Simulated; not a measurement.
Single-point calculation of SnGeH (part 1 of 2)

SnGeH (slab, 3 atoms in the cell), computed with DFT PBE+D3(BJ), scalar-relativistic, plane waves, PAW, PAW set soft_1, spin-polarised.

Figures and captions count atoms from 1; the log counts them from 0 in places.

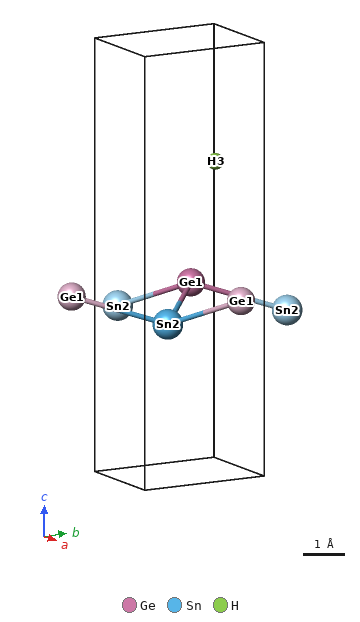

Figure 1. The structure (ball-and-stick view of the cell of the calculation, with the vacuum cut short, seen slightly off an axis; neighbours outside the cell are drawn fainter; atoms are numbered from 1 in the order of the input).

## Key numbers

```tsv
quantity	value
outcome	converged
electrons treated	29
free energy	−10332.2604 eV
work function, top face	4.55 eV
work function, bottom face	4.15 eV
Fermi energy	−1.938 eV
gap on the k-point mesh	0.08 eV
net moment of the cell	1.00 μB
integrated absolute moment	1.15 μB
work function (upper face)	4.55 eV
largest force (length of the vector)	0.123 eV/Å
hardware	1 thread of Arm Neoverse V1, 24 GiB of memory available, shared host
wall time	23 s
peak memory	0.47 GiB
```

## Notes

The program warns: the state was not tested for a lower one; the exchange-correlation potential is rough where the density is thin.

## The input
```yaml
crystal:
  lattice:
    - [4.3384064002, 0.0, 0.0]
    - [-2.1692032001, 3.7571701546, 0.0]
    - [0.0, 0.0, 18.1770937328]
  atoms:
    - { symbol: Ge, position: [0.3333333333, 0.6666666667, 0.2628084447] }
    - { symbol: Sn, position: [0.6666666667, 0.3333333333, 0.2200571807] }
    - { symbol: H, position: [0.5555555556, 0.7777777778, 0.4333527597], spin: 1.0 }
basis:
  ecutwfc: 420
kpoints:
  mp_grid: { grid: [6, 6, 1] }
hamiltonian:
  xc: pbe
  pseudopotentials: { kind: paw, paw: { folder: soft_1 } }
  dispersion: d3bj
scf:
  occupations: { method: gaussian, width: 0.05 }
output:
  forces: true
  eigenvalues: true
  populations: true
  write_density: true
  write_potential: true
  elf: true
  volumetric_format: npy
magnetization:
  spin_polarized: true
efield:
  axis: 3
  dipole_correction: true
  ramp_width: 0.04
```

Command:
```bash
dft run input.yaml --threads 1 --pin off --max-ram 3072MiB --backend cpu --events-out ev --progress --plain --runs-dir out
```

## What the program printed
```
Engine: dft, aarch64-unknown-linux-gnu
Pseudopotentials: kind: paw
Pseudopotential: Ge, paw, valence charge 14, recommended cutoff 420 eV (normal), [file]
Pseudopotential: Sn, paw, valence charge 14, recommended cutoff 420 eV (normal), [file]
Pseudopotential: H, paw, valence charge 1, recommended cutoff 420 eV (normal), [file]
Functional definition: PBE
  parameter kappa = 0.804
  parameter beta = 0.06672455060314922
  exchange = pbe_x(kappa = kappa, mu = beta*pi^2/3)
  correlation = pbe_c(beta = beta)
Crystal: 3 atoms, lattice volume = 296.289 Å³
Basis set: ecut = 420 eV, 5815 PW (Γ), exchange–correlation on 60×60×250 points (8 copies of the dense FFT grid, shifted against one another)
Bands: 19, of which v1, the nominal top of the filled ones, is band 15 counted from 1 (14 counted from 0)
Symmetry: 2 space group operations
k-points: 13 of 36 (time reversal used)
Non-local potential: Ge, projectors of the file, l = 0: 2, l = 1: 2, l = 2: 3, l = 3: 1
Non-local potential: Sn, projectors of the file, l = 0: 2, l = 1: 2, l = 2: 2, l = 3: 1
Non-local potential: H, projectors of the file, l = 0: 2, l = 1: 1
PAW form: soft (Blöchl's): semilocal exchange-correlation on the pseudo side does not see the compensation charge
PAW one-centre angular grid: Ge, 590 points (default); XC on 64 Gauss nodes
PAW one-centre angular grid: Sn, 590 points (default); XC on 64 Gauss nodes
PAW one-centre angular grid: H, 110 points (default); XC on 64 Gauss nodes
Starting moments: Σ|m| = 1 μB on 1 of 3 sites
Initial wavefunctions: pseudopotential atomic-orbital guess
Functional: x = pbe(κ = 0.804, μ = 0.2195149727645171), c = pbe(β = 0.06672455060314922)
iter 1 solved again at ethr=2.57e-3 eV; its pass at ethr=3.10e-3 eV (dr2=7.47e-1 eV) is discarded
SCF iter   1: F=—  HF=-10332.427733 eV  |F-HF|=—  |Δ(HF+E_count)|=         —  Δρ=6.50e-3 (↑6.50e-3 ↓5.95e-3)  dr2=7.61e-1  dr2_m=6.78e-3  M=0.998 μB ∫|m|=1.016 μB  β_m=1.00  ethr=2.57e-3  p=0.000 e·Å  D=1.88e-6 V/Å  ΔV_dip=-0.00 eV  dr2_dipole=2.57e-2  V_vac-E_F(+/−)=5.35/5.35 eV  ⟨swp⟩=1.0  Hψ=3581  notcnv=0
efield: sawtooth ramp at fractional position 0.8067 (placed from the atoms, in the widest stretch of the axis that holds none; the zero of the levels goes with the place), width 0.0400; the density the first Hamiltonian is built on has a dipole p = 0.000 e·Å; the dipole correction subtracts the counter field D = 1.88e-6 V/Å, which shifts the + side's vacuum level by -0.00 eV against the − side's; the planar-averaged density in the ramp window peaks in size at 1.2e-6 e/Å³
preconditioner: auto → Resta (q_TF=auto, 1.852 Å⁻¹)  ε∞=1.7  [insulator: Δε(μ)=0.132 eV  Ē_g=7.633 eV  σ=0.050 eV  W_gap=0.94  n_scr=40 (ndim 8)  ℏωp=6.5 eV  f_vac=0.646  D(μ)=0.15/eV (n_scr^D=0)  ε∞_Penn≈1.7  vacuum switching on, ρ_ref=4.2e-3 e/Å³]
spin=Collinear: Resta preconditioning applied to the charge; magnetization (m = ρ↑ − ρ↓) channel mixes plain (no charge-response kernel on spin).
SCF iter   2: F=—  HF=-10332.307879 eV  |F-HF|=—  |Δ(HF+E_count)|=   1.20e-1  Δρ=4.29e-3 (↑4.29e-3 ↓3.94e-3)  dr2=2.52e-1  dr2_m=2.34e-3  M=0.998 μB ∫|m|=1.046 μB  β_m=1.00  ethr=2.57e-3  p=-0.054 e·Å  D=-3.30e-2 V/Å  ΔV_dip=0.60 eV  dr2_dipole=2.68e-3  V_vac-E_F(+/−)=5.26/4.66 eV  ⟨swp⟩=3.0  Hψ=769  notcnv=0  defer=1  κ⁻¹=1.0e0(r=1)
SCF iter   3: F=—  HF=-10332.270518 eV  |F-HF|=—  |Δ(HF+E_count)|=   3.74e-2  Δρ=2.76e-3 (↑2.76e-3 ↓2.52e-3)  dr2=9.19e-2  dr2_m=8.56e-4  M=0.999 μB ∫|m|=1.068 μB  β_m=1.00  ethr=8.69e-4  p=-0.034 e·Å  D=-2.08e-2 V/Å  ΔV_dip=0.38 eV  dr2_dipole=1.32e-5  V_vac-E_F(+/−)=4.90/4.53 eV  ⟨swp⟩=2.6  Hψ=645  notcnv=0  defer=2  κ⁻¹=1.3e-1(r=2)
SCF iter   4: F=—  HF=-10332.256578 eV  |F-HF|=—  |Δ(HF+E_count)|=   1.39e-2  Δρ=8.03e-4 (↑8.03e-4 ↓6.62e-4)  dr2=5.70e-3  dr2_m=1.14e-4  M=0.999 μB ∫|m|=1.095 μB  β_m=1.00  ethr=3.17e-4  p=-0.025 e·Å  D=-1.55e-2 V/Å  ΔV_dip=0.28 eV  dr2_dipole=1.74e-4  V_vac-E_F(+/−)=4.51/4.22 eV  ⟨swp⟩=3.3  Hψ=944  notcnv=0  defer=5  κ⁻¹=1.9e-3(r=3)
SCF iter   5: F=—  HF=-10332.259032 eV  |F-HF|=—  |Δ(HF+E_count)|=   2.45e-3  Δρ=3.03e-4 (↑3.03e-4 ↓2.63e-4)  dr2=1.34e-3  dr2_m=3.31e-5  M=1.000 μB ∫|m|=1.112 μB  β_m=1.00  ethr=1.96e-5  p=-0.037 e·Å  D=-2.25e-2 V/Å  ΔV_dip=0.41 eV  dr2_dipole=9.59e-5  V_vac-E_F(+/−)=4.57/4.16 eV  ⟨swp⟩=2.1  Hψ=775  notcnv=0  defer=11  κ⁻¹=2.2e-4(r=4)
SCF iter   6: F=—  HF=-10332.259442 eV  |F-HF|=—  |Δ(HF+E_count)|=   4.11e-4  Δρ=1.61e-4 (↑1.61e-4 ↓1.34e-4)  dr2=2.88e-4  dr2_m=1.71e-5  M=1.000 μB ∫|m|=1.123 μB  β_m=1.20  ethr=4.63e-6  p=-0.032 e·Å  D=-1.96e-2 V/Å  ΔV_dip=0.36 eV  dr2_dipole=3.75e-5  V_vac-E_F(+/−)=4.51/4.15 eV  ⟨swp⟩=2.0  Hψ=641  notcnv=0  defer=11
Mixer restart at iter 6: flushing history
spin-set hold released at iteration 6 (site moments contracting): the magnetisation degrees of freedom join the quasi-Newton model from the next iteration; the mixer history was flushed
SCF iter   7: F=—  HF=-10332.259969 eV  |F-HF|=—  |Δ(HF+E_count)|=   5.27e-4  Δρ=1.46e-4 (↑1.46e-4 ↓8.62e-5)  dr2=1.77e-4  dr2_m=9.75e-6  M=1.000 μB ∫|m|=1.135 μB  β_m=1.20  ethr=9.94e-7  p=-0.034 e·Å  D=-2.09e-2 V/Å  ΔV_dip=0.38 eV  dr2_dipole=2.43e-8  V_vac-E_F(+/−)=4.52/4.14 eV  ⟨swp⟩=2.0  Hψ=613  notcnv=0  defer=11  κ⁻¹=1.0e0(r=1)
density mixer auto → broyden: gapped, with many states about μ (density of states about μ 0.39 of a free-electron gas's, 40 screened modes)
SCF iter   8: F=—  HF=-10332.260186 eV  |F-HF|=—  |Δ(HF+E_count)|=   2.18e-4  Δρ=1.02e-4 (↑1.02e-4 ↓6.62e-5)  dr2=9.33e-5  dr2_m=3.80e-6  M=1.000 μB ∫|m|=1.141 μB  β_m=1.20  ethr=6.10e-7  p=-0.034 e·Å  D=-2.09e-2 V/Å  ΔV_dip=0.38 eV  dr2_dipole=1.73e-6  V_vac-E_F(+/−)=4.53/4.15 eV  ⟨swp⟩=1.9  Hψ=574  notcnv=0  defer=11  κ⁻¹=7.0e-2(r=2)
SCF iter   9: F=—  HF=-10332.260336 eV  |F-HF|=—  |Δ(HF+E_count)|=   1.50e-4  Δρ=3.29e-5 (↑2.24e-5 ↓3.29e-5)  dr2=7.43e-6  dr2_m=8.84e-7  M=1.000 μB ∫|m|=1.156 μB  β_m=1.20  ethr=3.22e-7  p=-0.036 e·Å  D=-2.18e-2 V/Å  ΔV_dip=0.40 eV  dr2_dipole=2.38e-7  V_vac-E_F(+/−)=4.54/4.15 eV  ⟨swp⟩=3.0  Hψ=906  notcnv=0  defer=11  κ⁻¹=5.0e-3(r=3)
SCF iter  10: F=—  HF=-10332.260351 eV  |F-HF|=—  |Δ(HF+E_count)|=   1.50e-5  Δρ=1.26e-5 (↑1.11e-5 ↓1.26e-5)  dr2=1.76e-6  dr2_m=5.94e-8  M=1.000 μB ∫|m|=1.151 μB  β_m=1.20  ethr=2.56e-8  p=-0.036 e·Å  D=-2.19e-2 V/Å  ΔV_dip=0.40 eV  dr2_dipole=1.36e-9  V_vac-E_F(+/−)=4.54/4.15 eV  ⟨swp⟩=2.5  Hψ=839  notcnv=0  defer=11  κ⁻¹=1.0e-3(r=4)
SCF iter  11: F=—  HF=-10332.260354 eV  |F-HF|=—  |Δ(HF+E_count)|=   3.20e-6  Δρ=7.53e-6 (↑7.53e-6 ↓4.52e-6)  dr2=6.01e-7  dr2_m=3.29e-8  M=1.000 μB ∫|m|=1.150 μB  β_m=1.20  ethr=6.08e-9  p=-0.036 e·Å  D=-2.19e-2 V/Å  ΔV_dip=0.40 eV  dr2_dipole=5.09e-8  V_vac-E_F(+/−)=4.55/4.15 eV  ⟨swp⟩=2.0  Hψ=602  notcnv=0  defer=11  κ⁻¹=6.2e-4(r=5)
SCF iter  12: F=—  HF=-10332.260355 eV  |F-HF|=—  |Δ(HF+E_count)|=   6.93e-7  Δρ=3.30e-6 (↑3.30e-6 ↓2.47e-6)  dr2=1.35e-7  dr2_m=5.06e-9  M=1.000 μB ∫|m|=1.149 μB  β_m=1.20  ethr=2.07e-9  p=-0.036 e·Å  D=-2.20e-2 V/Å  ΔV_dip=0.40 eV  dr2_dipole=1.98e-9  V_vac-E_F(+/−)=4.55/4.15 eV  ⟨swp⟩=2.0  Hψ=601  notcnv=0  defer=11  κ⁻¹=2.4e-4(r=6)
SCF iter  13: F=-10332.260355 eV  HF=-10332.260355 eV  |F-HF|=5.16e-9  |Δ(HF+E_count)|=   1.62e-7  Δρ=1.07e-6 (↑1.07e-6 ↓1.05e-6)  dr2=2.01e-8  dr2_m=8.34e-10  M=1.000 μB ∫|m|=1.149 μB  ethr=3.45e-10  p=-0.036 e·Å  D=-2.20e-2 V/Å  ΔV_dip=0.40 eV  dr2_dipole=1.19e-9  V_vac-E_F(+/−)=4.55/4.15 eV  ⟨swp⟩=14.0  Hψ=3711  notcnv=0
SCF 1 converged in 13 iterations: F = -10332.260355 eV  dr2 = 2.01e-8
  greatest PAW one-centre occupation: 0.998 electrons in one spin orbital (limit 2), on the Ge atom at site 0 (counted from 0), in its partial waves of l = 2
```

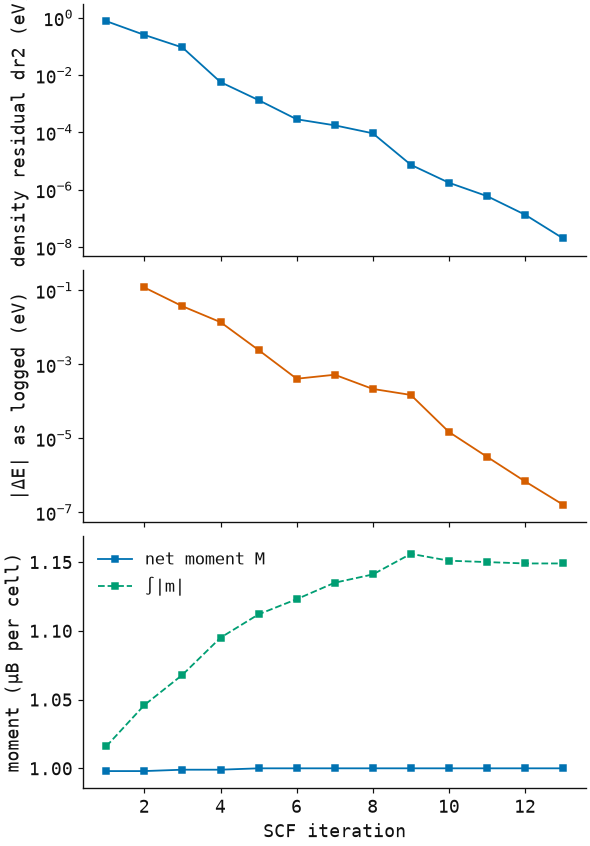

Figure 2. Convergence of the self-consistent field: density residual dr2, size of the energy change and magnetic moment against the SCF iteration. The residual falls at every step. The net moment stays at 1.0 μB per cell.
